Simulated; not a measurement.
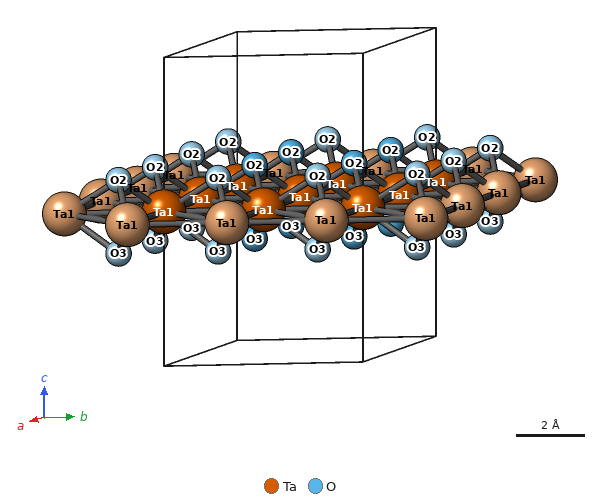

**Figure 1.** The input geometry (ball-and-stick view of the 2 × 2 repeat of the cell, with the vacuum cut short, seen slightly off an axis; neighbours outside the cell are drawn fainter; atoms are numbered from 1 in the order of the input).

## Run report: TaO2, single-point calculation

- system: TaO2 (slab, 3 atoms in the cell)
- method: DFT PBE+D3(BJ), scalar-relativistic, plane waves, PAW, no spin polarisation

Figures and captions count atoms from 1; the log counts them from 0 in places.

### The program's output
```
Engine: dft, x86_64-unknown-linux-gnu
Pseudopotentials: kind: paw
Pseudopotential: Ta, paw, valence charge 13, recommended cutoff 420 eV (normal), Ta.paw
Pseudopotential: O, paw, valence charge 6, recommended cutoff 420 eV (normal), O.paw
Functional definition: PBE
  parameter kappa = 0.804
  parameter beta = 0.06672455060314922
  exchange = pbe_x(kappa = kappa, mu = beta*pi^2/3)
  correlation = pbe_c(beta = beta)
Crystal: 3 atoms, lattice volume = 243.794 Å³
Basis set: ecut = 420 eV, 4691 PW (Γ), exchange–correlation on 40×40×432 points (8 copies of the dense FFT grid, shifted against one another)
Bands: 17, of which v1, the nominal top of the filled ones, is band 13 counted from 1 (12 counted from 0)
Symmetry: 12 space group operations
Space group: P-6m2 (ITA 187), of the structure as read, at distance tolerance 6.2e-5 Å
k-points: 37 of 324 (time reversal used)
Non-local potential: Ta, projectors of the file, l = 0: 3, l = 1: 2, l = 2: 2, l = 3: 1
Non-local potential: O, projectors of the file, l = 0: 2, l = 1: 2, l = 2: 1
PAW form: soft (Blöchl's): semilocal exchange-correlation on the pseudo side does not see the compensation charge
PAW one-centre angular grid: Ta, 590 points (default); XC on 64 Gauss nodes
PAW one-centre angular grid: O, 110 points (default); XC on 64 Gauss nodes
Initial density: superposition of atomic densities (neutral atoms: chi_scale 0, normalization atom), corrected by the library's trained network
Initial wavefunctions: pseudopotential atomic-orbital guess
Functional: x = pbe(κ = 0.804, μ = 0.2195149727645171), c = pbe(β = 0.06672455060314922)
SCF iter   1: F=—  HF=-11069.240413 eV  |F-HF|=—  |Δ(HF+E_count)|=         —  Δρ=2.80e-3  dr2=9.71e-3  ethr=1.77e-3  ⟨swp⟩=11.6  Hψ=5480  notcnv=0
preconditioner: auto → LDOS  [metal: Δε(μ)=0.024 eV  Ē_g=12.629 eV  σ=0.100 eV  W_gap=0.14  n_scr=18 (ndim 8)  ℏωp=9.8 eV  f_vac=0.835  D(μ)=2.10/eV (n_scr^D=12)  β→1.0]
SCF iter   2: F=—  HF=-11069.241789 eV  |F-HF|=—  |Δ(HF+E_count)|=   1.38e-3  Δρ=8.59e-4  dr2=9.76e-4  ethr=3.88e-5  ⟨swp⟩=3.5  Hψ=1822  notcnv=0  defer=8
SCF iter   3: F=—  HF=-11069.242102 eV  |F-HF|=—  |Δ(HF+E_count)|=   3.14e-4  Δρ=2.64e-4  dr2=1.13e-4  ethr=3.90e-6  ⟨swp⟩=3.4  Hψ=1324  notcnv=0  defer=8
SCF iter   4: F=—  HF=-11069.242145 eV  |F-HF|=—  |Δ(HF+E_count)|=   4.27e-5  Δρ=1.42e-4  dr2=3.27e-5  ethr=4.53e-7  ⟨swp⟩=3.5  Hψ=1313  notcnv=0  defer=8
SCF iter   5: F=—  HF=-11069.242248 eV  |F-HF|=—  |Δ(HF+E_count)|=   1.03e-4  Δρ=3.99e-5  dr2=2.91e-6  ethr=1.31e-7  ⟨swp⟩=3.2  Hψ=1230  notcnv=0  defer=8
SCF iter   6: F=—  HF=-11069.242256 eV  |F-HF|=—  |Δ(HF+E_count)|=   8.49e-6  Δρ=1.07e-5  dr2=1.84e-7  ethr=1.17e-8  ⟨swp⟩=3.5  Hψ=1372  notcnv=0  defer=8
SCF iter   7: F=-11069.242258 eV  HF=-11069.242258 eV  |F-HF|=3.38e-7  |Δ(HF+E_count)|=   1.37e-6  Δρ=2.73e-6  dr2=9.71e-9  ethr=4.00e-10  ⟨swp⟩=24.0  Hψ=7952  notcnv=0
SCF 1 converged in 7 iterations: F = -11069.242258 eV  dr2 = 9.71e-9
  greatest PAW one-centre occupation: 0.999 electrons in one spin orbital (limit 2), on the Ta atom at site 0 (counted from 0), in its partial waves of l = 0
```

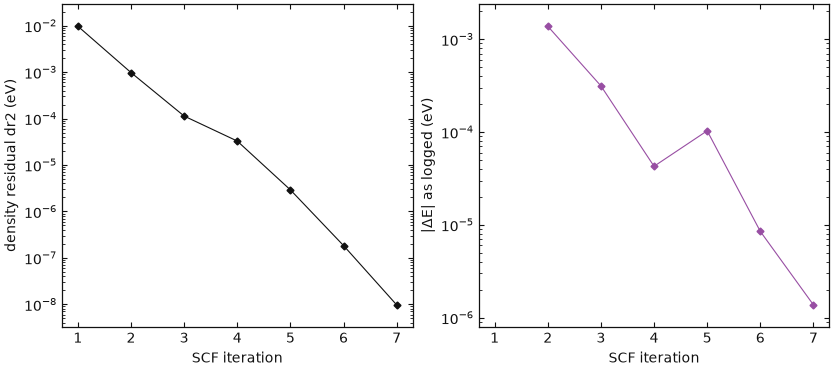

**Figure 2.** Convergence of the self-consistent field: density residual dr2 and size of the energy change against the SCF iteration. The residual falls at every step.

```
WARN: The output density's exchange-correlation potential varies sharply where the density is thin. Do not read a vacuum level from v_tot or v_xc, or from such a field of the output density. On a cell that repeats whose density bears no net charge and no dipole along the vacuum's axis use v_es (v_loc + v_h of the components); under efield.dipole_correction with no amplitude use v_es + v_field, which holds any external_charges[].barrier, or the levels of the report's work_function block, which leave it out; under a non-zero efield.amplitude the vacuum is tilted and has no level; on a cell that repeats and bears such a dipole with no correction it is tilted too, and efield.dipole_correction with no amplitude gives each side of its ramp a level where efield: is served; in a cell that repeats whose density bears a net charge (total_charge, or a fill off its count) it is curved and has none; of a slab under crystal.periodic whose density bears no net charge use v_es, which has a level on each side, short of where the two are joined; of another it falls or rises all the way out and has none; of a slab beside external_charges read slab_vacuum_level instead, which it has where they leave it neutral. The grid or the basis barely resolves most such structure, and the values can differ between equally converged runs; as a rule a tighter scf.convergence.dr2_threshold does not remove it. Where the density itself ripples (under the LDA too) a higher basis.ecutwfc lessens it. The files hold the spikes' plane waves up to the density's cutoff. Files: v_tot_of_output_density and the like, and their columns of v_z.tsv (output.write_potential); v_xc_of_output_density and the like, and their columns of v_comp_z.tsv (output.write_potential_components). Measured: with its Gaussian average of σ = 0.25 Å subtracted twice, the exchange-correlation potential is over 0.1 eV at 12 of the grid points where the equally averaged density (valence and model cores) is under 1e-3 e/Å³, and 0.131 eV at the most among them, at an averaged density of 1.2e-8 e/Å³. The input density's (outcome.potential() and, of a run that writes arrays, v_tot and v_xc) is over 0.1 eV, so measured, at 2294 points of its own thin density, 0.175 eV at the most. See output.write_potential in the manual, Limitations
SCF converged after 7 iterations
Free energy (F): -11069.242258 eV
Harris-Foulkes:  -11069.242258 eV  (|F-HF|=3.38e-7)
Internal energy: -11069.231864 eV  (E = F + TS)
E sigma→0 (E₀):  -11069.237061 eV
Entropy (-TS):   -0.010394 eV (-3.465 meV/atom)
Fermi energy:    -6.311121 eV
--- Per-component energies (eV) ---
  E_band       = -641.337763
  E_kinetic    = 721.352409
  E_local      = -53021.183389  (includes V_loc(G=0)·N_el)
  E_nonlocal   = 111.435663
  E_hartree    = 26063.128486
  E_xc         = -366.829052
  E_vxc        = -393.385515  (∫ρ·V_xc dr)
  E_paw        = -8713.908239  (= ΣΔE_a)
  E_vpaw       = -185.823582  (= ΣTr[D̂ρ^β])
  E_aug_tail   = 0.005081  (compensation charges beyond the density's cutoff)
  E_ewald      = 24137.196291
  E_disp       = -0.429113  (pairwise vdW)
  E_smearing   = -0.010394  (= −TS)
  E_closure    = -0.000000  (closes the sum)
  Σ components = -11069.242258   (vs F -11069.242258, Δ=0.00e0)
--- Forces (eV/Å), atoms counted from 1 ---
  atom   1  Ta     0.00000000     0.00000000    -0.00000000
  atom   2  O     -0.00000000     0.00000000     3.03723384
  atom   3  O      0.00000000     0.00000000    -3.03723384
  max |Σ_I F_I| component: 4.81e-16 eV/Å
--- 2D stress c σ (N/m, compression-positive) ---
        4.514747      -0.000000       0.000000
        0.000000       4.514747       0.000000
        0.000000       0.000000       0.000000
  P = ½ c Tr σ = 4.5147 N/m
--- Band table (eV; the first three rows and the last of 37) ---
  k-point 0: bands = ["-74.8219", "-41.6339", "-40.9963", "-40.9963", "-26.9402", "-24.2646", "-13.4996", "-12.2293", "-12.2293", "-10.5501", "-10.5501", "-8.5654", "-4.3170", "-2.9009", "-1.8943", "-1.8943", "-1.7638"]
  k-point 1: bands = ["-74.8196", "-41.6261", "-41.0343", "-41.0034", "-26.8894", "-24.2870", "-13.4441", "-12.3179", "-12.1705", "-10.6011", "-10.6010", "-8.5271", "-4.3261", "-2.8989", "-1.8906", "-1.8716", "-1.7668"]
  k-point 2: bands = ["-74.8133", "-41.6037", "-41.1424", "-41.0241", "-26.7456", "-24.3515", "-13.2999", "-12.5259", "-12.0003", "-10.7429", "-10.7351", "-8.4406", "-4.5610", "-2.5677", "-2.0726", "-1.8755", "-1.5310"]
  k-point 36: bands = ["-74.7384", "-41.9270", "-41.6363", "-41.3343", "-25.2479", "-25.0562", "-13.5729", "-12.2261", "-11.5989", "-11.2724", "-9.9470", "-8.5737", "-6.6367", "-4.0453", "-0.6053", "0.6664", "1.1990"]
```

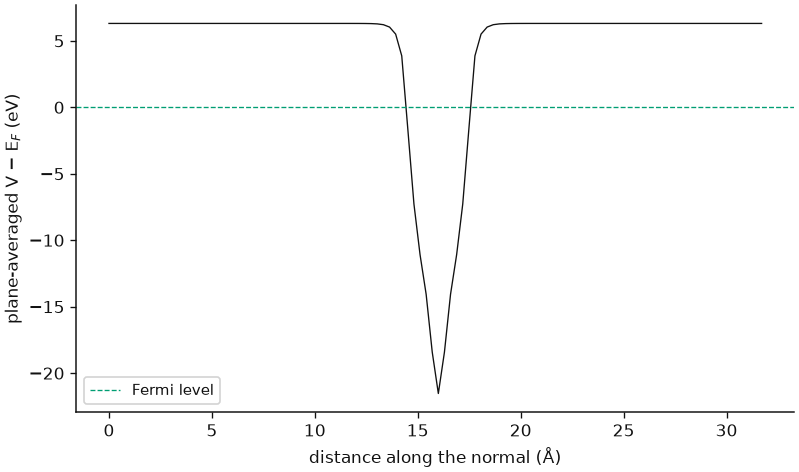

**Figure 3.** Plane average of the electrostatic potential energy of an electron across the cell, from the Fermi level. The vacuum level lies 6.31 eV above the Fermi level.

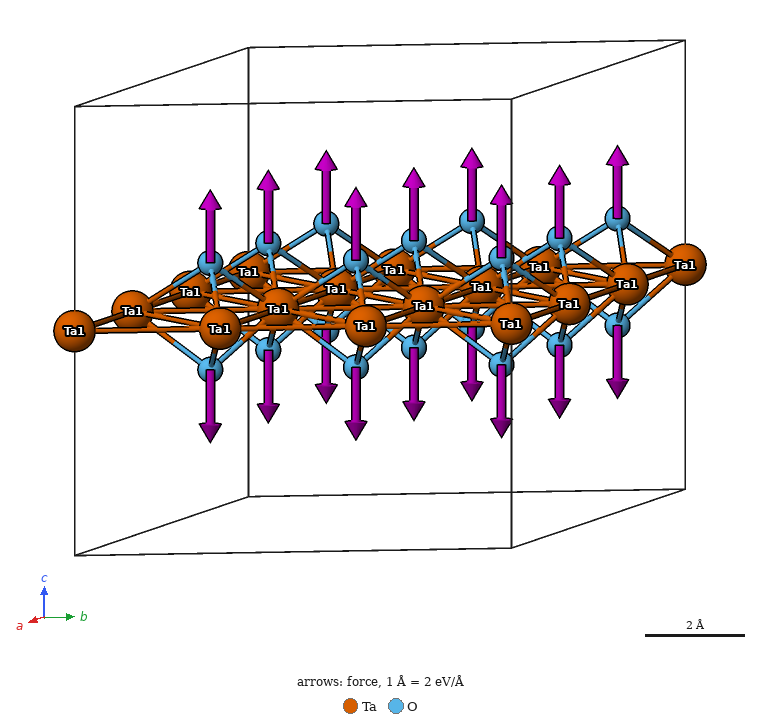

**Figure 4.** Forces on the atoms as pink arrows (ball-and-stick view of the 3 × 3 repeat of the cell, with the vacuum cut short, seen slightly off an axis; atoms are numbered from 1 in the order of the input). The largest act on O2, O3 (3.04 eV/Å). The geometry is not a stationary point of this energy.

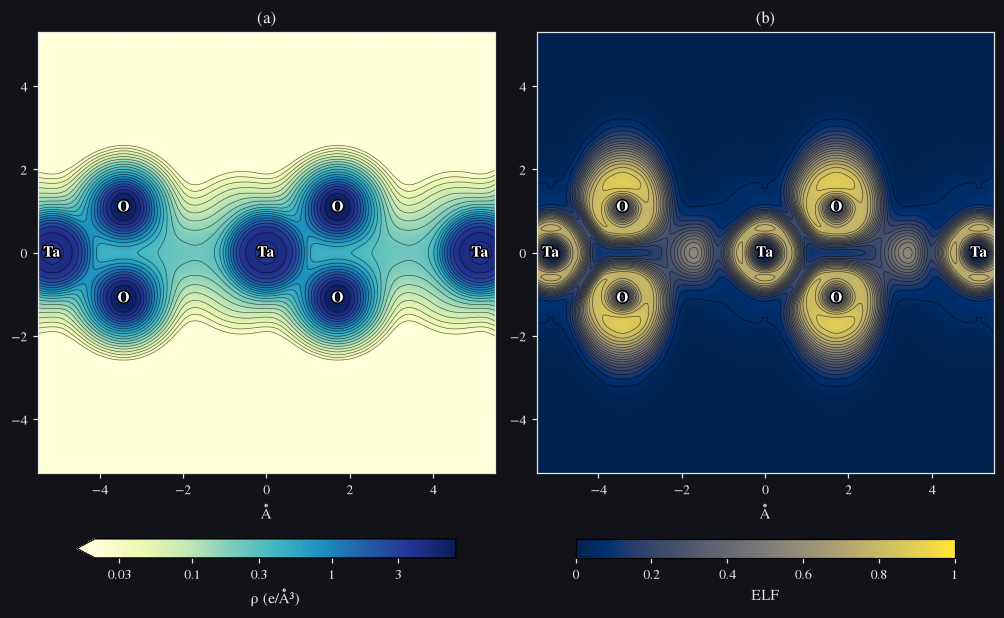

**Figure 5.** (a) valence electron density; (b) electron localisation function on the (110) plane of the calculation cell, a cut from vacuum to vacuum. The plane passes through Ta and O nuclei. Ta–O (2.03 Å): the density is about 0.83 e/Å³ at the midpoint; the ELF peaks at about 0.80 in the valence shell of O, 0.6 Å from its nucleus, and drops to about 0.20 between the two atoms; no shared pair; the contact is polar. The density dies away to nearly zero in the vacuum. The strong features right at Ta lie inside the PAW spheres (semicore, d or f shells) and say nothing about bonding. Core electrons are frozen (PAW), so the fields are smoothed inside the atomic spheres.

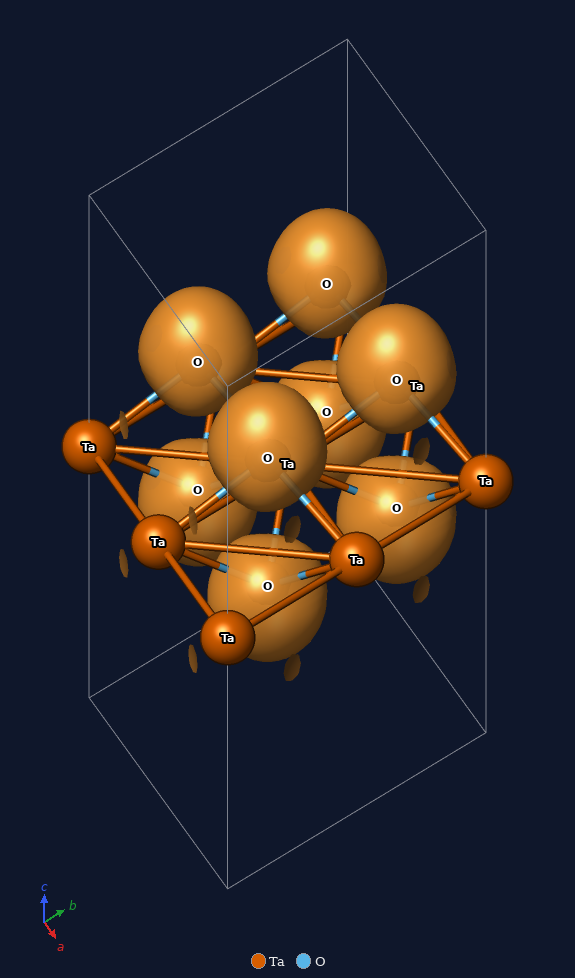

**Figure 6.** Isosurface of the electron localisation function at 0.65 (orange), seen at an oblique angle. Core shells and regions of very low density are left out. Sticks mark near contacts. Counts are for one cell; the picture repeats the cell along the surface.  Values along the shortest contacts: Ta–O (2.03 Å): the ELF peaks at about 0.80 in the valence shell of O, 0.6 Å from its nucleus, and drops to about 0.20 between the two atoms; a polar contact without a shared pair, in a metal. Ta–Ta (2.97 Å): the ELF is about 0.20 at the midpoint (no shared electron pair).

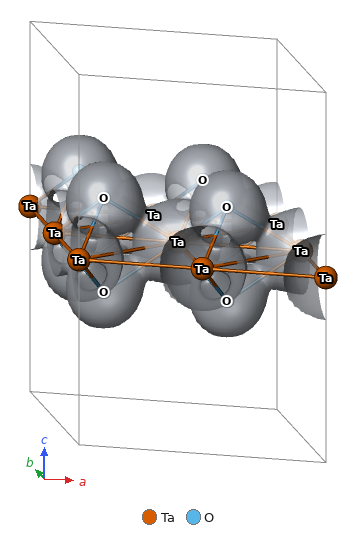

**Figure 7.** Isosurface of the valence charge density (pseudo) at 0.6 e/Å³ (grey), seen slightly off an axis. Sticks mark near contacts. At this value the density is joined into sheets; it holds about 80 % of the electrons treated as valence (semicore included). It is pinched off along the Ta–Ta (2.97 Å) contacts. On the grid the lowest density along these lines, outside the cores, is 0.8 e/Å³ (Ta–O, 2.03 Å) and 0.29 e/Å³ (Ta–Ta, 2.97 Å).

The run was set up as follows.

### The input
```yaml
crystal:
  lattice:
    - [2.966, 0.0, 0.0]
    - [-1.483, 2.5686313476, 0.0]
    - [0.0, 0.0, 32.0]
  atoms:
    - { symbol: Ta, position: [0.0, 0.0, 0.5] }
    - { symbol: O, position: [0.3333333333, 0.6666666667, 0.53409375] }
    - { symbol: O, position: [0.3333333333, 0.6666666667, 0.46590625] }
  periodic: [true, true, false]
basis:
  ecutwfc: 420
kpoints:
  mp_grid: { grid: [18, 18, 1] }
hamiltonian:
  xc: pbe
  dispersion: d3bj
scf:
  occupations: { method: gaussian, width: 0.1 }
output:
  forces: true
  stress: true
  eigenvalues: true
  write_density: true
  write_potential: true
  elf: true
  volumetric_format: npy
```

Launched with:
```bash
dft run input.yaml --threads 1 --pin off --max-ram 3072MiB --backend cpu --events-out ev --progress --plain --runs-dir out
```

### Key numbers

| quantity | value |
| --- | --- |
| outcome | converged |
| electrons treated | 25 |
| free energy | −11069.2423 eV |
| work function, top face | 6.31 eV |
| work function, bottom face | 6.31 eV |
| Fermi energy | −6.311 eV |
| gap on the k-point mesh | none (metallic) |
| work function (upper face) | 6.31 eV |
| largest force (length of the vector) | 3.037 eV/Å |
| hardware | 1 thread of Intel Xeon (Granite Rapids), 32 GiB of memory available, shared host |
| wall time | 13 s |
| peak memory | 0.49 GiB |

### Notes

Warnings of the run: the exchange-correlation potential is rough where the density is thin. Spin–orbit coupling is left out, which matters for Ta. The cell holds an odd number of electrons but the run has no spin polarisation, so it comes out as a metal.
